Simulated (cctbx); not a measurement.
# Bonding in the diffraction of CsPbF₃

CsPbF₃ in the cubic space group Pm3̄m; a = 4.862 Å. Static structure factors of the conventional cell, from a PBE density from GPAW (a 550 eV cutoff and 4 × 4 × 4 k-points), are set against those of free spherical atoms at the same places. The geometry is the one relaxed with PBE. The right panel gives the relative changes of the structure factors for X-rays and for electrons, without the weakest reflections.

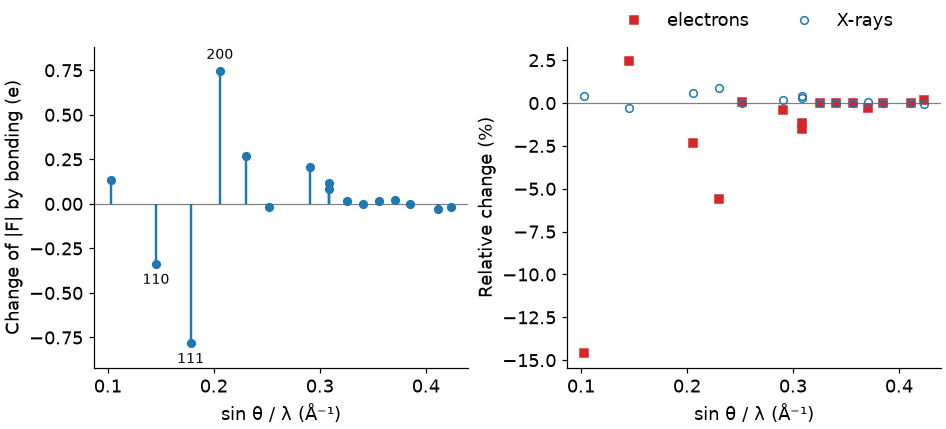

Among the reflections shown the largest change is on 111: |F| goes from 4.78 to 4.00 e, a change of −16.4 %. Past 0.29 Å⁻¹ no reflection shown changes by more than 0.21 e. The outer electrons, which bonding moves, are spread out in space, so they scatter to low angles; the compact cores rule the rest. Electrons feel the nuclei and the electrons together, and at low angles the two nearly cancel, so the same change of density weighs more: for electrons the structure factor of 100 changes by −14.6 %, for X-rays by 0.4 %.

The run says nothing on whether this crystal structure is the stable one.

Unless a measurement is named, the values are calculated.

Measured cost of this study's runs, whether or not they are used above (CsPbF3), on shared hosts:

| program | run | level | atoms | k-mesh | cutoff | hardware | wall time |
| --- | --- | --- | --- | --- | --- | --- | --- |
| GPAW | SCF and density | PBE | 5 | 4×4×4 | 550 eV | 4 MPI ranks of Intel Xeon Platinum 8488C (Sapphire Rapids) | 8.1 s |
| cctbx | structure factors | – | – | – | – | 1 thread of Intel Xeon Platinum 8488C (Sapphire Rapids) | 0.24 s |

Each time is that of one step. Some steps read the files of earlier runs, which need not all be listed here.
